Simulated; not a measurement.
# The band structure of P

Two layers of P; a = 3.255 Å in the plane. These bands were taken from a PBE calculation by the program (a plane-wave cutoff of 420 eV and 6 × 6 × 1 k-points). Dots are the computed points. Zero is the top of the valence band.

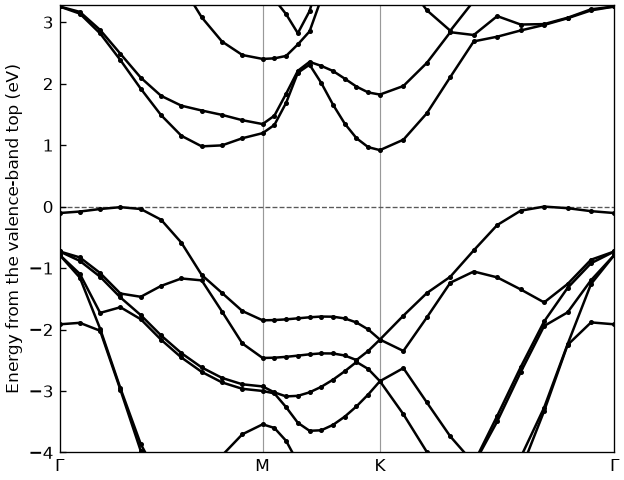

Along this path the valence-band top lies between Γ and K (about 30 % of the way from Γ) and the conduction-band bottom at K. That makes an indirect gap of 0.92 eV. Vertical transitions start at 1.70 eV, between Γ and M (about 50 % of the way from Γ). Another maximum, between Γ and M (about 30 % of the way from Γ), lies only 9 meV lower. PBE as a rule gives too small a gap, so the measured one is probably larger.

| point | highest filled (eV) | lowest empty (eV) | difference (eV) |
| --- | --- | --- | --- |
| Γ | −0.10 | 3.26 | 3.36 |
| M | −1.85 | 1.19 | 3.04 |
| K | −2.16 | 0.92 | 3.08 |

Measured cost: 9.9 s on 1 × NVIDIA H100 80GB HBM3 (shared by up to 6 runs) with 3 threads of AMD EPYC 7R13 (Zen 3), shared host (SCF and bands, PBE, P, 4 atoms, k-mesh 6×6×1, cutoff 420 eV).
